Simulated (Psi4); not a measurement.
Si2H5OF: single-point calculation

Si2H5OF, computed with wB97X-D/6-31G*, RKS (Psi4 1.11).

The geometry comes from this level: PBE0-D4/def2-TZVP.

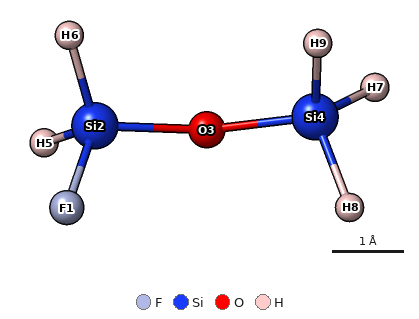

Figure 1. The input geometry (ball-and-stick view, seen at a tilt; atoms are numbered from 1 in the order of the input). Bond lengths as drawn: F–Si 1.59 Å, H–Si 1.48 to 1.49 Å and O–Si 1.62 to 1.64 Å.

Summary:

- outcome: converged
- total energy: −757.090782 hartree
- dispersion energy: −0.002943 hartree
- basis functions: 78
- HOMO: −10.75 eV
- LUMO: 2.20 eV
- dipole moment: 1.24 D
- hardware: 1 thread of AMD EPYC (Zen 3), 64 GiB of memory available, shared host
- wall time: 13 s
- peak memory: 0.62 GiB

The input (calc.in):
```
memory 1.6 GB

molecule {
  0 1
  F     -1.694000     1.210500    -1.272300
  Si    -0.171500     1.320100    -0.812600
  O      0.351200    -0.127900    -0.321100
  Si     0.285400    -1.347000     0.774900
  H      0.623200     1.737300    -1.984500
  H     -0.123700     2.293600     0.301100
  H      1.618500    -1.993000     0.825600
  H     -0.738800    -2.335100     0.357400
  H     -0.061900    -0.805000     2.114200
  units angstrom
  symmetry c1
}

set basis 6-31G*
set scf_type df
set scf_initial_accelerator none

E, wfn = energy("wb97x-d", return_wfn=True)
```

Run as:
```bash
psi4 -n 1 calc.in calc.out
```

What the program printed:
```
Psi4 1.11 release

   => Loading Basis Set <=

    Name: 6-31G*
    Role: ORBITAL
    Keyword: BASIS

   => WB97X-D: Empirical Dispersion <=

    Chai and Head-Gordon Dispersion Correction

        s6 =       1.000000

         ---------------------------------------------------------
                                   SCF
                              RKS Reference
                        1 Threads,   1525 MiB Core
         ---------------------------------------------------------

  ==> Geometry <==

    Molecular point group: c1
    Full point group: C1

    Geometry (in Angstrom), charge = 0, multiplicity = 1:

       Center              X                  Y                   Z               Mass
    ------------   -----------------  -----------------  -----------------  -----------------
         F           -1.464261985179     1.011633972585    -0.972924581682    18.998403162730
         SI           0.058238014821     1.121233972585    -0.513224581682    27.976926534650
         O            0.580938014821    -0.326766027415    -0.021724581682    15.994914619570
         SI           0.515138014821    -1.545866027415     1.074275418318    27.976926534650
         H            0.852938014821     1.538433972585    -1.685124581682     1.007825032230
         H            0.106038014821     2.094733972585     0.600475418318     1.007825032230
         H            1.848238014821    -2.191866027415     1.124975418318     1.007825032230
         H           -0.509061985179    -2.533966027415     0.656775418318     1.007825032230
         H            0.167838014821    -1.003866027415     2.413575418318     1.007825032230

  Running in c1 symmetry.

  Rotational constants: A =      0.41883  B =      0.07132  C =      0.06455 [cm^-1]
  Rotational constants: A =  12556.32387  B =   2138.04651  C =   1935.05260 [MHz]
  Nuclear repulsion =  231.177932650743969

  Charge       = 0
  Multiplicity = 1
  Electrons    = 50
  Nalpha       = 25
  Nbeta        = 25

  ==> Algorithm <==

  SCF Algorithm Type is DF.
  DIIS enabled.
  MOM disabled.
  Fractional occupation disabled.
  Guess Type is SAD.
  Energy threshold   = 1.00e-06
  Density threshold  = 1.00e-06
  Integral threshold = 1.00e-12

  ==> Primary Basis <==

  Basis Set: 6-31G*
    Blend: 6-31G*
    Number of shells: 38
    Number of basis functions: 78
    Number of Cartesian functions: 78
    Spherical Harmonics?: false
    Max angular momentum: 2

  ==> DFT Potential <==

   => LibXC <=

    Version 7.1.2

   => Composite Functional: WB97X-D <=

    wB97X-D Hyb-GGA Exchange-Correlation Functional

    Deriv               =              1
    GGA                 =           TRUE
    Meta                =          FALSE

    Exchange Hybrid     =           TRUE
    MP2 Hybrid          =          FALSE

   => Exchange-Correlation Functionals <=

    1.0000   wB97X-D range-separated functional

   => Exact (HF) Exchange <=

    0.7780            HF,LR [omega = 0.2000]
    0.2220               HF

   => LibXC Density Thresholds  <==

    XC_HYB_GGA_XC_WB97X_D:  1.00E-14

   => Molecular Quadrature <=

    Radial Scheme          =       TREUTLER
    Pruning Scheme         =           NONE
    Nuclear Scheme         =       TREUTLER

    Blocking Scheme        =         OCTREE
    BS radius alpha        =              1
    Pruning alpha          =              1
    Radial Points          =             75
    Spherical Points       =            302
    Total Points           =         194495
    Total Blocks           =           1486
    Max Points             =            256
    Max Functions          =             76
    Weights Tolerance      =       1.00E-15

   => Loading Basis Set <=

    Name: (6-31G* AUX)
    Role: JKFIT
    Keyword: DF_BASIS_SCF

  ==> Integral Setup <==

  DFHelper Memory: AOs need 0.077 GiB; user supplied 0.771 GiB.
  SCF_SUBTYPE=INCORE selected. In-core MEM_DF algorithm will be used.
  Using in-core AOs.

  ==> MemDFJK: Density-Fitted J/K Matrices <==

    J tasked:                   Yes
    K tasked:                   Yes
    wK tasked:                  Yes
    Omega:                2.000E-01
    Memory [MiB]:               789
    Algorithm:                 Core
    Schwarz Cutoff:           1E-12
    Mask sparsity (%):       2.0381
    Fitting Condition:        1E-10

   => Auxiliary Basis Set <=

  Basis Set: (6-31G* AUX)
    Blend: CC-PVDZ-JKFIT
    Number of shells: 165
    Number of basis functions: 547
    Number of Cartesian functions: 547
    Spherical Harmonics?: false
    Max angular momentum: 3

  Cached 100.0% of DFT collocation blocks in 0.347 [GiB].

  Minimum eigenvalue in the overlap matrix is 6.4264382480E-03.
  Reciprocal condition number of the overlap matrix is 1.0584650037E-03.
    Using symmetric orthogonalization.

  ==> Pre-Iterations <==

  SCF Guess: Superposition of Atomic Densities via on-the-fly atomic UHF (no occupation information).

   -------------------------
    Irrep   Nso     Nmo
   -------------------------
     A         78      78
   -------------------------
    Total      78      78
   -------------------------

  ==> Iterations <==

                           Total Energy        Delta E     RMS |[F,P]|

   @DF-RKS iter SAD:  -756.23343152573034   -7.56233e+02   0.00000e+00
   @DF-RKS iter   1:  -756.93197401951159   -6.98542e-01   8.47757e-03 DIIS
   @DF-RKS iter   2:  -756.86698719521257    6.49868e-02   1.02531e-02 DIIS
   @DF-RKS iter   3:  -757.09004272890991   -2.23056e-01   5.05990e-04 DIIS
   @DF-RKS iter   4:  -757.09048685587391   -4.44127e-04   3.77112e-04 DIIS
   @DF-RKS iter   5:  -757.09077342748651   -2.86572e-04   4.42307e-05 DIIS
   @DF-RKS iter   6:  -757.09078150026642   -8.07278e-06   6.91333e-06 DIIS
   @DF-RKS iter   7:  -757.09078181699499   -3.16729e-07   1.33298e-06 DIIS
   @DF-RKS iter   8:  -757.09078182790324   -1.09083e-08   1.90927e-07 DIIS
  Energy and wave function converged.

  ==> Post-Iterations <==

   Electrons on quadrature grid:
      Ntotal   =   50.0000226126 ; deviation = 2.261e-05

    Orbital Energies [Eh]
    ---------------------

    Doubly Occupied:

       1A    -66.340330     2A    -66.311159     3A    -24.812459
       4A    -19.285176     5A     -5.448820     6A     -5.425055
       7A     -3.795709     8A     -3.793731     9A     -3.791480
      10A     -3.771458    11A     -3.768488    12A     -3.768363
      13A     -1.281107    14A     -1.108860    15A     -0.698191
      16A     -0.617195    17A     -0.553099    18A     -0.542005
      19A     -0.538165    20A     -0.492325    21A     -0.483329
      22A     -0.478771    23A     -0.429350    24A     -0.407199
      25A     -0.395192

    Virtual:

      26A      0.080900    27A      0.114993    28A      0.147162
      29A      0.155310    30A      0.158316    31A      0.193008
      32A      0.212758    33A      0.227241    34A      0.244703
      35A      0.299967    36A      0.308076    37A      0.313296
      38A      0.343651    39A      0.405150    40A      0.420273
      41A      0.503759    42A      0.641330    43A      0.664360
      44A      0.680194    45A      0.696499    46A      0.744337
      47A      0.755284    48A      0.765798    49A      0.843589
      50A      0.944894    51A      1.063216    52A      1.144851
      53A      1.187014    54A      1.193059    55A      1.222328
      56A      1.230526    57A      1.248012    58A      1.251613
      59A      1.329822    60A      1.386105    61A      1.407890
      62A      1.426111    63A      1.569026    64A      1.734317
      65A      1.877076    66A      1.892260    67A      1.939126
      68A      1.942980    69A      1.981972    70A      2.109403
      71A      2.251223    72A      2.484907    73A      2.787867
      74A      2.976059    75A      2.984600    76A      3.022171
      77A      3.756434    78A      4.260538

    Final Occupation by Irrep:
              A
    DOCC [    25 ]
    NA   [    25 ]
    NB   [    25 ]

  @DF-RKS Final Energy:  -757.09078182790324

   => Energetics <=

    Nuclear Repulsion Energy =            231.1779326507439691
    One-Electron Energy =               -1508.9854111059767092
    Two-Electron Energy =                 565.7828423431795954
    DFT Exchange-Correlation Energy =     -45.0632032034967693
    Empirical Dispersion Energy =          -0.0029425123532946
    VV10 Nonlocal Energy =                  0.0000000000000000
    Total Energy =                       -757.0907818279032426

Computation Completed

Properties will be evaluated at   0.000000,   0.000000,   0.000000 [a0]

Properties computed using the SCF density matrix

 Multipole Moments:

 ------------------------------------------------------------------------------------
     Multipole            Electronic (a.u.)      Nuclear  (a.u.)        Total (a.u.)
 ------------------------------------------------------------------------------------

 L = 1.  Multiply by 2.5417464519 to convert [e a0] to [Debye]
 Dipole X            :         -3.3403580            3.7083999            0.3680420
 Dipole Y            :          2.8873965           -2.9305899           -0.0431933
 Dipole Z            :         -3.5273395            3.8461046            0.3187652
 Magnitude           :                                                    0.4888065

 ------------------------------------------------------------------------------------

	total time  =          9 seconds =       0.15 minutes

    Psi4 run time: 0:00:10.03
```

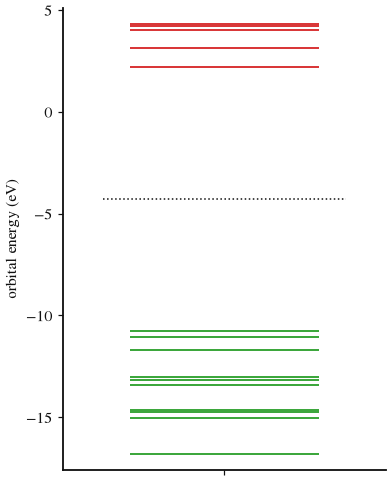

Figure 2. Orbital energies near the frontier; the dotted line parts filled from empty levels, and levels within 0.02 eV of each other stand side by side. Highest filled −10.75 eV, lowest empty 2.20 eV, 12.95 eV apart.
